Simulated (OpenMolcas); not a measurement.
# One shape, several levels: triplet AlH

Aim: a comparison of 4 runs (UHF/3-21G, U-r2SCAN/3-21G, USVWN5/3-21G, ROMP2/3-21G) of triplet AlH. 

Program for the calculation: OpenMolcas 26.06.

### 1 Starting point

AlH has 2 atoms, charge 0, and is taken as a triplet. As SMILES of the parent species, `[AlH]`. The coordinates come from a PBE0-D4/def2-TZVP relaxation. That shape belongs to the parent species and isn't relaxed for this state.

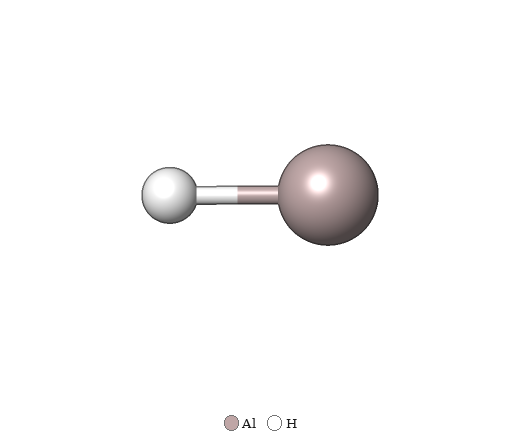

The structure, seen from a chosen angle (aluminium light grey, hydrogen white).

### 2 A single-point energy at UHF/3-21G (run 1)

The input, run.inp:

```
&GATEWAY
 BasLib
 $CurrDir
 BasisSet
 Al.3-21G....
 Al1 0.000000 0.000000 -0.025640 angstrom
 End of Basis
 BasisSet
 H.3-21G....
 H2 0.000000 0.000000 1.639110 angstrom
 End of Basis

&SEWARD

&SCF
 UHF
 Spin
 3
 Thresholds
 1e-10 1e-07 1e-07 1e-05
 PrOrbitals
 1 1
```

The basis set 3-21G is read from a file made from the Basis Set Exchange's data (not shown).

Started as:

```console
$ export MOLCAS_MEM=1860
$ pymolcas run.inp > run.log
```

Log:

```text
--- Start Module: gateway ---
[...]
--- Stop Module: gateway /rc=_RC_ALL_IS_WELL_ ---
--- Start Module: seward ---
[...]
      Basis functions           15
--- Stop Module: seward /rc=_RC_ALL_IS_WELL_ ---
--- Start Module: scf ---
[...]
       Convergence after  23 Iterations
[...]
::    Total SCF energy                               -241.0805849080
[...]
      Total spin, S                                     1.0019204205
[...]
      Total electronic charge=   14.000000
      Total            charge=   -0.000000
[...]
      Dipole Moment (debye):
      Origin of the operator (angstrom)=    0.0000    0.0000    0.0343
                   X=  1.1434E-15               Y=  6.3986E-16               Z= -1.1029E+00           Total=  1.1029E+00
      Quadrupole Moment (debye*angstrom):
[...]
--- Stop Module: scf /rc=_RC_ALL_IS_WELL_ ---
[...]
```

Wall time 1.6 s (1 thread of Arm Neoverse V2, shared host); peak memory 0.37 GiB.

### 3 The energy at U-r2SCAN/3-21G (run 2)

The input, run.inp:

```
&gateway
baslib=$CurrDir
basisset
Al.3-21G....
Al1 0.000000 0.000000 -0.025640 angstrom
End of Basis
basisset
H.3-21G....
H2 0.000000 0.000000 1.639110 angstrom
End of Basis
&seward
gridinput
Grid=UltraFine
End of Grid
&scf
uhf
spin=3
ksdft=2
1.0 MGGA_X_R2SCAN
1.0 MGGA_C_R2SCAN
thresholds=1e-10 1e-07 1e-07 1e-05
prorbitals=1 1
```

The basis set 3-21G is read from a file made from the Basis Set Exchange's data (not shown).

Started as:

```console
$ export MOLCAS_MEM=1860
$ pymolcas run.inp > run.log
```

Log:

```text
--- Start Module: gateway ---
[...]
--- Stop Module: gateway /rc=_RC_ALL_IS_WELL_ ---
--- Start Module: seward ---
[...]
      Basis functions           15
--- Stop Module: seward /rc=_RC_ALL_IS_WELL_ ---
--- Start Module: scf ---
[...]
       Convergence after  38 Iterations
[...]
::    Total KS-DFT energy                            -241.5214245178
[...]
      Total spin, S                                     1.0007918535
[...]
      Total electronic charge=   14.000000
      Total            charge=   -0.000000
[...]
      Dipole Moment (debye):
      Origin of the operator (angstrom)=    0.0000    0.0000    0.0343
                   X=  3.1384E-12               Y=  4.3398E-13               Z= -6.8852E-01           Total=  6.8852E-01
      Quadrupole Moment (debye*angstrom):
[...]
--- Stop Module: scf /rc=_RC_ALL_IS_WELL_ ---
[...]
```

It took 8.7 s on 1 thread of Arm Neoverse V2, shared host; peak memory 0.37 GiB.

Run 3 isn't shown in full; the table further down has it.

### 4 The energy at ROMP2/3-21G (run 4)

The input, run.input:

```
&GATEWAY
 BasLib
 $CurrDir
 BasisSet
 Al.3-21G....
 Al1 0.000000 0.000000 -0.025640 angstrom
 End of Basis
 BasisSet
 H.3-21G....
 H2 0.000000 0.000000 1.639110 angstrom
 End of Basis

&SEWARD

&SCF
 UHF
 Spin
 3
 Thresholds
 1e-10 1e-07 1e-07 1e-05
 PrOrbitals
 1 1

&RASSCF
 FileOrb
 $Project.UnaOrb
 Spin
 3
 Nactel
 2 0 0
 Inactive
 6
 Ras2
 2
 OutOrbitals
 Canonical
 OrbListing
 Nothing

&CASPT2
 IPEA
 0.0
 Frozen
 5
```

The basis set 3-21G is read from a file made from the Basis Set Exchange's data (not shown).

Started as:

```console
$ export MOLCAS_MEM=1860
$ pymolcas run.input > run.log
```

Log:

```text
--- Start Module: gateway ---
[...]
--- Stop Module: gateway /rc=_RC_ALL_IS_WELL_ ---
[...]
      Basis functions           15
[...]
       Convergence after  23 Iterations
[...]
::    Total SCF energy                               -241.0805849080
[...]
      Total spin, S                                     1.0019204205
[...]
--- Start Module: rasscf ---
[...]
      Number of active orbitals                  2
[...]
      Spin quantum number                      1.0
[...]
      Active orbitals                            2
[...]
      Number of CSFs                             1
[...]
      Number of root(s) required                 1
[...]
      Convergence after 10 iterations
[...]
      printout of CI-coefficients larger than  0.05 for root  1
      energy=    -241.079744
      conf/sym  11     Coeff  Weight
             1  uu   1.00000 1.00000
      Natural orbitals and occupation numbers for root  1
      sym 1:   1.000000   1.000000
      ************************************************************************************************************************
      *                                                    Final results                                                     *
[...]
::    RASSCF root number  1 Total energy:   -241.07974367
[...]
      Total electronic charge=   14.000000
      Total            charge=   -0.000000
[...]
      Dipole Moment (debye):
      Origin of the operator (angstrom)=    0.0000    0.0000    0.0343
                   X=  2.8905E-15               Y= -4.4225E-15               Z= -1.1465E+00           Total=  1.1465E+00
      Quadrupole Moment (debye*angstrom):
[...]
--- Stop Module: rasscf /rc=_RC_ALL_IS_WELL_ ---
--- Start Module: caspt2 ---
[...]
 ###    WARNING: User changed nr of frozen orbitals.                         ###
 ###############################################################################
[...]
      E2 (Variational):          -0.0203774084
      Total energy:            -241.1001210832
[...]
      Reference weight:           0.98449
[...]
::    CASPT2 Root  1     Total energy:   -241.10012108
[...]
--- Stop Module: caspt2 /rc=_RC_ALL_IS_WELL_ ---
[...]
```

It took 2.2 s on 1 thread of Arm Neoverse V2, shared host; peak memory 0.37 GiB.

### 5 All runs side by side

```csv
run,level,integration grid,frozen core orbitals,energy (Eh),dipole moment (D),HOMO energy (eV),⟨S²⟩,wall time
1,UHF/3-21G,–,–,-241.080585,1.10,-6.35,2.006,1.6 s
2,U-r2SCAN/3-21G,UltraFine,–,-241.521425,0.69,-3.64,2.002,8.7 s
3,USVWN5/3-21G,UltraFine,–,-240.496746,0.39,-3.33,2.001,4.8 s
4,ROMP2/3-21G,–,5,-241.100121,–,–,–,2.2 s
```

### 6 What came out

| quantity | value |
| --- | --- |
| run 4: total energy | -241.10012 Eh |

Over runs 1, 2, 3 the dipole moment (its size) runs from 0.39 D (USVWN5/3-21G) to 1.10 D (UHF/3-21G). Totals of different functionals can't be ranked against each other. All runs together took 17 s, the longest 8.7 s.
